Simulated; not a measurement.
## Bk: atomic calculation

- system: the neutral berkelium atom in the configuration [Rn] 5f9 7s2.
- method: scalar-relativistic Kohn-Sham, r2SCAN, spin-unpolarised, spherical densities, finite nucleus (the in-house radial solver)

## The program's output
```
1s      1   2.0000       -4858.33349600
2s      1   2.0000        -928.71918451
2p      1   6.0000        -756.60467095
3s      1   2.0000        -239.01663594
3p      1   6.0000        -191.68140754
3d      1  10.0000        -153.75262284
4s      1   2.0000         -63.06405521
4p      1   6.0000         -47.58778552
4d      1  10.0000         -33.07423283
4f      1  14.0000         -18.14308131
5s      1   2.0000         -14.32930161
5p      1   6.0000          -9.44662642
5d      1  10.0000          -4.55323106
5f      1   9.0000          -0.13158613
6s      1   2.0000          -2.04496352
6p      1   6.0000          -0.90568625
7s      1   2.0000          -0.14763386
Etot -32051.88813812799
Ekin 38549.33831830669
Encl -81923.8851914544
Eh 11842.698285119995
Exc -520.0395501002688
err 1.0313830478728986e-06
it 12
```

## Slater integrals of the outer shells (hartree)

```csv
integral,value
"F0(5f,5f)",0.7430
"F2(5f,5f)",0.3602
"F4(5f,5f)",0.2327
"F6(5f,5f)",0.1700
"F0(5f,7s)",0.2847
"G3(5f,7s)",0.0151
"F0(5f,6p)",0.5992
"F2(5f,6p)",0.2635
"G2(5f,6p)",0.1788
"G4(5f,6p)",0.1300
"F0(5f,6s)",0.6966
"G3(5f,6s)",0.2183
"F0(7s,7s)",0.2231
"F0(7s,6p)",0.2782
"G1(7s,6p)",0.0240
"F0(7s,6s)",0.2835
"G0(7s,6s)",0.0089
"F0(6p,6p)",0.5355
"F2(6p,6p)",0.2913
"F0(6p,6s)",0.5900
```

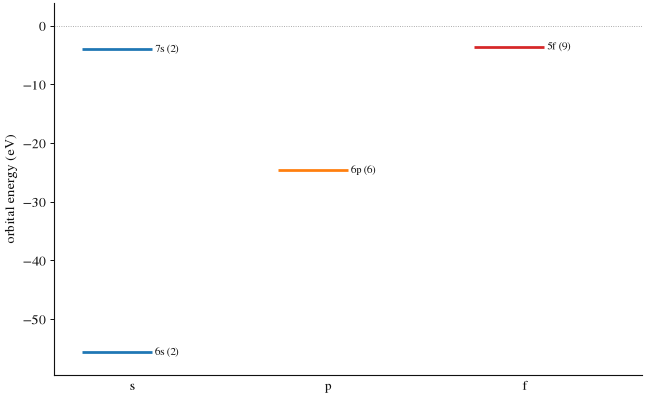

Figure 1. The outer levels are drawn by angular momentum (occupations in brackets). The highest occupied level is 5f at −3.58 eV. The highest 3 occupied levels, from the top down, are 5f (−3.58 eV), 7s (−4.02 eV), 6p (−24.6 eV).

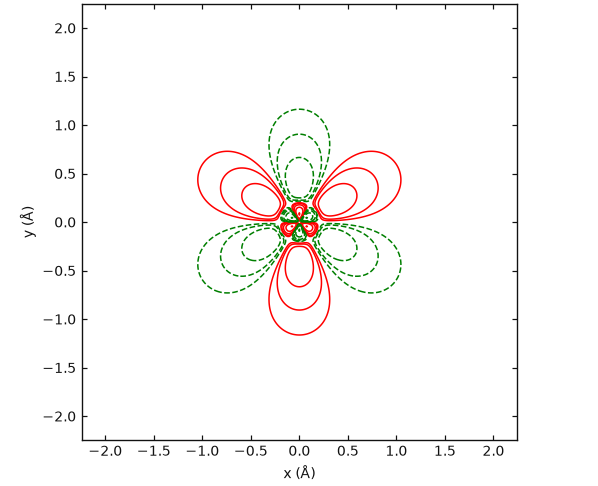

Figure 2. The 5f(y(3x²−y²)) orbital. The radial function comes from the spherical calculation and is multiplied by a real spherical harmonic; the overall sign is chosen so that the largest lobe of P(r) is positive; at the scalar-relativistic level it is the large component. In the xy plane through the nucleus, contours of ψ are drawn, solid for positive and dashed for negative values, each about twice the one before. (1 bohr = 0.529 Å.) It has three nodal planes that hold the z axis and 1 radial node, at r = 0.393 bohr. The outermost maximum of P² lies at 0.895 bohr, ⟨r⟩ = 1.24 bohr, 90 % of the charge lies within 2.04 bohr, and the eigenvalue is −3.58 eV, with 9 electrons in the shell.

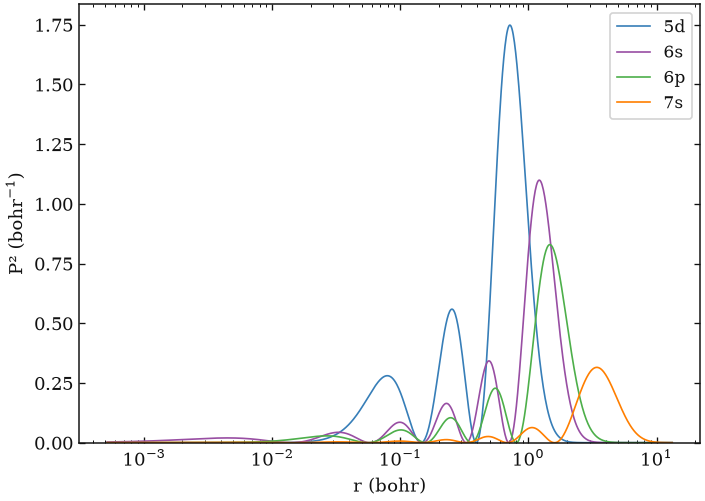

Figure 3. The radial probability densities P² of 6p, 7s, 5d and 6s. 5d: outer maximum at 0.717 bohr, ⟨r⟩ = 0.790 bohr, 2 nodes, eigenvalue −123.9 eV; 6s: outer maximum at 1.22 bohr, ⟨r⟩ = 1.34 bohr, 5 nodes, eigenvalue −55.6 eV; 6p: outer maximum at 1.47 bohr, ⟨r⟩ = 1.68 bohr, 4 nodes, eigenvalue −24.6 eV; 7s: outer maximum at 3.42 bohr, ⟨r⟩ = 4.05 bohr, 6 nodes, eigenvalue −4.02 eV.

## Input
```
Z 97
configuration [Rn] 5f9 7s2
relativity scalar-relativistic
functional r2scan,r2scan
spin unpolarised
nucleus finite rms 5.8153 fm
c 137.035999084
```

Energies in input and log are in hartree, lengths in bohr (the nuclear radius in fm).

## Summary

| quantity | value |
| --- | --- |
| outcome | converged |
| total energy | −32051.8881 hartree |
| kinetic energy | 38549.3383 hartree |
| electron–nucleus energy | −81923.8852 hartree |
| Hartree energy | 11842.6983 hartree |
| exchange–correlation energy | −520.039550 hartree |
| radius at density 0.001 e/bohr³ | 5.16 bohr |
| SCF iterations | 12 |
| hardware | 1 CPU thread, shared host |

The run behind this took 0.22 s on one thread (processor not recorded).
